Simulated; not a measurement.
# Single-point calculation of CHO2S3 (charge −1)

System: CHO2S3, charge −1.
Method: MP2/def2-SVPD, RHF.

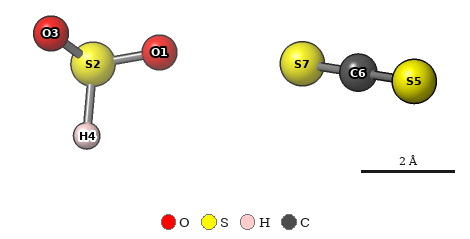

*The structure as given in the input (ball-and-stick view, seen at a tilt; atoms are numbered from 1 in the order of the input).*

Bond lengths as drawn: C–S 1.55 Å, H–S 1.62 Å and O–S 1.48 to 1.49 Å.

### The input
```yaml
crystal:
  periodic: [false, false, false]
  atoms:
    - {symbol: O, position_ang: [-1.198220, 0.078790, 0.730410]}
    - {symbol: S, position_ang: [-0.199070, -0.294820, -0.302710]}
    - {symbol: O, position_ang: [1.007500, -0.941190, 0.274450]}
    - {symbol: H, position_ang: [0.389790, 1.157220, -0.702150]}
    - {symbol: S, position_ang: [-3.979320, 3.321630, 5.043580]}
    - {symbol: C, position_ang: [-3.615220, 2.450080, 3.816710]}
    - {symbol: S, position_ang: [-3.251120, 1.578540, 2.589840]}
basis:
  gaussian:
    orbitals: def2-SVPD
total_charge: -1
correlation:
  method: mp2
  frozen_orbitals: {C: 1, H: 0, O: 1, S: 5}
```

Run on 1 thread of Intel Xeon @ 2.50GHz (Skylake/Cascade Lake), 189 GiB of memory available, shared host.

Launched with:
```bash
dft run input.yaml --threads 1 --pin off --max-ram 2610MiB --events-out events.jsonl --progress --plain --runs-dir runs
```

### Log
```
Functional definition: HF
  name "HF"
  exchange = exact_x
  correlation = 0
1458 factors; integrals over basis functions are off by at most 1.1e-3 eV
mean field evaluation 1: about -37551.8506 eV, gradient 4.6e1 eV
mean field evaluation 2: about -37552.0829 eV, gradient 4.7e1 eV
mean field evaluation 4: about -37556.9393 eV, gradient 4.2e0 eV
mean field evaluation 8: about -37557.0167 eV, gradient 5.6e-1 eV
mean field evaluation 16: about -37557.0177 eV, gradient 2.1e-6 eV
mean field -37557.01773333 eV, -1380.1949446388 hartree, gradient 2.1e-6 eV, S^2 0.000000; 0 other end points of the search recorded, 0 dependent functions left out
18 core orbitals not correlated: weight in the atoms' cores, before any rotation towards them, 1.000 or more for the frozen orbitals, at most 0.000 for the correlated occupied ones
reference -37557.01773333 eV, -1380.1949446388 hartree; 18, 18 occupied and 119, 119 virtual orbitals, 1458 factors
second order -26.47170591 eV of doubles, -0.00000000 eV of singles
Total energy: -37583.48943924 eV, -1381.1677618879 hartree
```

### Summary

| quantity | value |
| --- | --- |
| outcome | converged |
| total energy | −1381.167762 hartree |
| SCF energy | −1380.194945 hartree |
| MP2 energy | −1381.167762 hartree |
| correlation energy | −0.972817 hartree |
| basis functions | 155 |
| SCF solution under orbital rotations | stable |
| wall time | 15 s |
| peak memory | 0.35 GiB |
